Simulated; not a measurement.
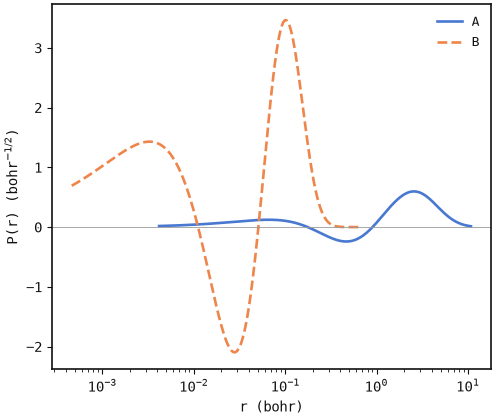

Two nuclei with the same 12 electrons, [Ne] 3s2, were computed: Hs⁹⁶⁺; Mg. Theory: scalar-relativistic Kohn-Sham, PBEsol, spin-unpolarised, spherical densities, point nucleus (computed with the in-house radial solver).

The plot shows P(r) = r R(r) of the 3s orbital in both runs (large components where relativistic).

Which curve belongs to which run?

A is Mg (⟨r⟩ = 3.15 bohr, eigenvalue −4.68 eV); B is Hs⁹⁶⁺ (⟨r⟩ = 0.107 bohr, eigenvalue −18.26 keV). The larger nuclear charge pulls the orbital in.

Run times: of two timed runs behind this, the shorter needed 0.06 s of wall time and the longer 0.08 s, on one thread (processor not recorded).
